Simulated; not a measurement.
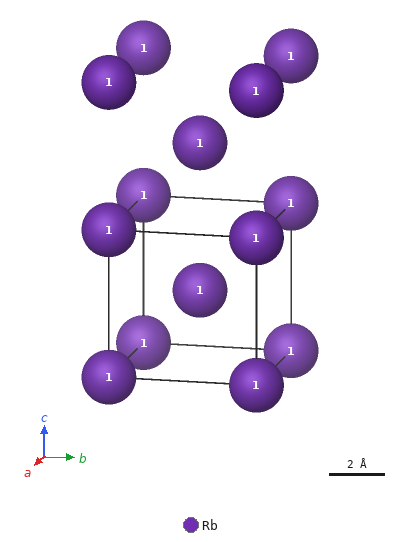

Fig. 1: The structure (spheres-only view of the cell 2 times as large as that of the calculation, set on its symmetry axes, repeated 1 × 1 × 2, seen slightly off an axis; atoms are numbered from 1 in the order of the input).

Run report: Rb, single-point calculation

- system: Rb (1 atom in the cell)
- method: DFT PBE, scalar-relativistic, plane waves, PAW, no spin polarisation

Figures and captions count atoms from 1; the log counts them from 0 in places.

### Log
```
Engine: dft, aarch64-unknown-linux-gnu
Pseudopotentials: kind: paw
Pseudopotential: Rb, paw, valence charge 9, recommended cutoff 420 eV (normal), Rb.paw
Functional definition: PBE
  parameter kappa = 0.804
  parameter beta = 0.06672455060314922
  exchange = pbe_x(kappa = kappa, mu = beta*pi^2/3)
  correlation = pbe_c(beta = beta)
Crystal: 1 atoms, lattice volume = 87.338 Å³
Basis set: ecut = 420 eV, 1721 PW (Γ), exchange–correlation on 72×72×72 points (8 copies of the dense FFT grid, shifted against one another)
Bands: 9, of which v1, the nominal top of the filled ones, is band 5 counted from 1 (4 counted from 0)
Symmetry: 48 space group operations
Space group: Im-3m (ITA 229), of the structure as read, at distance tolerance 4.4e-5 Å
k-points: 29 of 512
Non-local potential: Rb, projectors of the file, l = 0: 3, l = 1: 2, l = 2: 2
PAW form: soft (Blöchl's): semilocal exchange-correlation on the pseudo side does not see the compensation charge
PAW one-centre angular grid: Rb, 110 points (default); XC on 64 Gauss nodes
Initial density: superposition of atomic densities (neutral atoms: chi_scale 0, normalization atom), corrected by the library's trained network
Initial wavefunctions: pseudopotential atomic-orbital guess
Functional: x = pbe(κ = 0.804, μ = 0.2195149727645171), c = pbe(β = 0.06672455060314922)
SCF iter   1: F=—  HF=-3267.341342 eV  |F-HF|=—  |Δ(HF+E_count)|=         —  Δρ=1.32e-4  dr2=1.11e-5  ethr=1.77e-3  ⟨swp⟩=7.1  Hψ=2183  notcnv=0
preconditioner: auto → none  [insulator: Δε(μ)=0.096 eV  Ē_g=3.616 eV  σ=0.050 eV  W_gap=0.80  n_scr=12 (ndim 8)  ℏωp=4.0 eV  f_vac=0.000  D(μ)=1.66/eV (n_scr^D=12)  ε∞_Penn≈2.2]
SCF iter   2: F=—  HF=-3267.341985 eV  |F-HF|=—  |Δ(HF+E_count)|=   6.43e-4  Δρ=7.63e-5  dr2=2.60e-6  ethr=1.24e-7  ⟨swp⟩=3.7  Hψ=809  notcnv=0
SCF iter   3: F=—  HF=-3267.341983 eV  |F-HF|=—  |Δ(HF+E_count)|=   1.42e-6  Δρ=3.54e-5  dr2=4.20e-7  ethr=2.89e-8  ⟨swp⟩=2.5  Hψ=381  notcnv=0
iter 4 did not close the SCF: its close was put off for the readings that it lacked (scf_convergence_deferred on its scf_iter line)
SCF iter   4: F=-3267.341983 eV  HF=-3267.341983 eV  |F-HF|=1.10e-8  |Δ(HF+E_count)|=   1.24e-7  Δρ=4.16e-6  dr2=1.13e-8  ethr=4.66e-9  ⟨swp⟩=2.0  Hψ=352  notcnv=0
iter 5 did not close the SCF: its close was put off for the readings that it lacked (scf_convergence_deferred on its scf_iter line)
SCF iter   5: F=-3267.341983 eV  HF=-3267.341983 eV  |F-HF|=3.38e-10  |Δ(HF+E_count)|=   1.36e-8  Δρ=1.26e-6  dr2=1.10e-9  ethr=1.26e-10  ⟨swp⟩=2.2  Hψ=377  notcnv=0
SCF iter   6: F=-3267.341983 eV  HF=-3267.341983 eV  |F-HF|=1.77e-11  |Δ(HF+E_count)|=  4.39e-10  Δρ=2.79e-7  dr2=6.78e-11  ethr=1.22e-11  ⟨swp⟩=3.6  Hψ=1038  notcnv=0
SCF 1 converged in 6 iterations: F = -3267.341983 eV  dr2 = 6.78e-11
  greatest PAW one-centre occupation: 0.975 electrons in one spin orbital (limit 2), on the Rb atom at site 0 (counted from 0), in its partial waves of l = 0
```

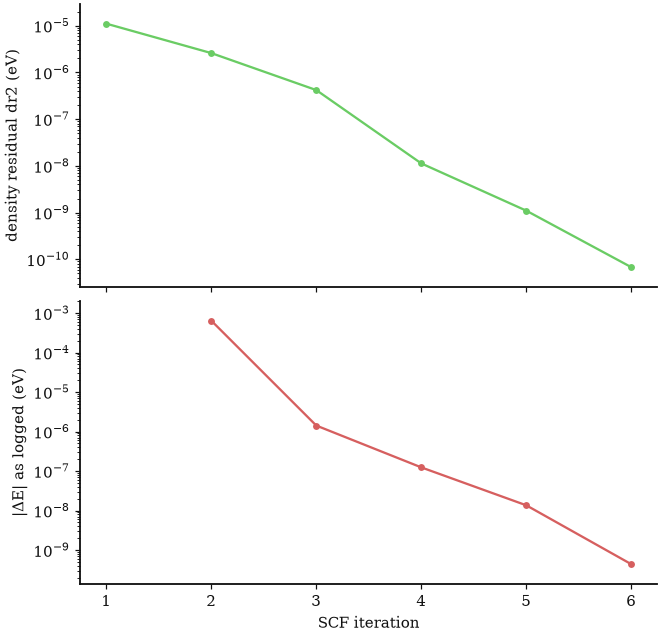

Fig. 2: Convergence of the self-consistent field: density residual dr2 and size of the energy change against the SCF iteration. The residual falls at every step.

```
SCF converged after 6 iterations
Free energy (F): -3267.341983 eV
Harris-Foulkes:  -3267.341983 eV  (|F-HF|=1.77e-11)
Internal energy: -3267.339913 eV  (E = F + TS)
E sigma→0 (E₀):  -3267.340948 eV
Entropy (-TS):   -0.002070 eV (-2.070 meV/atom)
Fermi energy:    2.160928 eV
--- Per-component energies (eV) ---
  E_band       = -117.220009
  E_kinetic    = 190.849174
  E_local      = -700.129669  (includes V_loc(G=0)·N_el)
  E_nonlocal   = 173.622132
  E_hartree    = 195.327103
  E_xc         = -129.313478
  E_vxc        = -135.235540  (∫ρ·V_xc dr)
  E_paw        = -2618.026356  (= ΣΔE_a)
  E_vpaw       = -36.980413  (= ΣTr[D̂ρ^β])
  E_aug_tail   = -0.000001  (compensation charges beyond the density's cutoff)
  E_ewald      = -379.668818
  E_smearing   = -0.002070  (= −TS)
  E_closure    = -0.000000  (closes the sum)
  Σ components = -3267.341983   (vs F -3267.341983, Δ=0.00e0)
--- Forces (eV/Å), atoms counted from 1 ---
  atom   1  Rb     0.00000000    -0.00000000    -0.00000000
  max |Σ_I F_I| component: 1.75e-32 eV/Å
--- Stress (GPa, compression-positive) ---
        0.139956      -0.000000      -0.000000
        0.000000       0.139956       0.000000
        0.000000      -0.000000       0.139956
  P = ⅓ Tr σ = 0.1400 GPa (1.400 kbar)
--- Band table (eV; the first three rows and the last of 29) ---
  k-point 0: bands = ["-26.7624", "-10.8006", "-10.8006", "-10.8006", "0.0910", "5.8334", "5.8334", "5.8334", "6.7958"]
  k-point 1: bands = ["-26.7616", "-10.8172", "-10.8060", "-10.8006", "0.2815", "5.5084", "5.5869", "6.0112", "6.5333"]
  k-point 2: bands = ["-26.7598", "-10.8565", "-10.8190", "-10.8006", "0.8241", "4.6018", "5.1501", "6.5313", "6.6164"]
  k-point 28: bands = ["-26.7532", "-10.8793", "-10.8793", "-10.8793", "3.3473", "3.3473", "5.4732", "5.4732", "5.4732"]
```

This output came from the following input.

### Input file
```yaml
crystal:
  lattice:
    - [-2.795, 2.795, 2.795]
    - [2.795, -2.795, 2.795]
    - [2.795, 2.795, -2.795]
  atoms:
    - { symbol: Rb, position: [0.0, 0.0, 0.0] }
basis:
  ecutwfc: 420
  ecutrho_ratio: 4
kpoints:
  mp_grid: { grid: [8, 8, 8] }
hamiltonian:
  xc: pbe
scf:
  occupations: { method: gaussian, width: 0.05 }
output:
  forces: true
  stress: true
  eigenvalues: true
```

Run as:
```bash
dft run input.yaml --threads 8 --pin off --max-ram 15360MiB --backend cpu --events-out ev --progress --plain --runs-dir out
```

### Key numbers

```csv
quantity,value
outcome,converged
space group (tolerance 0.01 Å),Im-3m (229)
electrons treated,9
free energy,−3267.3420 eV
Fermi energy,2.161 eV
gap on the k-point mesh,none (metallic)
pressure,0.14 GPa
largest force (length of the vector),under 0.001 eV/Å
hardware,"8 threads of Arm Neoverse V1, 24 GiB of memory available, shared host"
peak memory,0.33 GiB
```

The PBE single point behind this took 0.4 s on 8 threads of Arm Neoverse V1. The machine was shared with other jobs. The program was a development build.
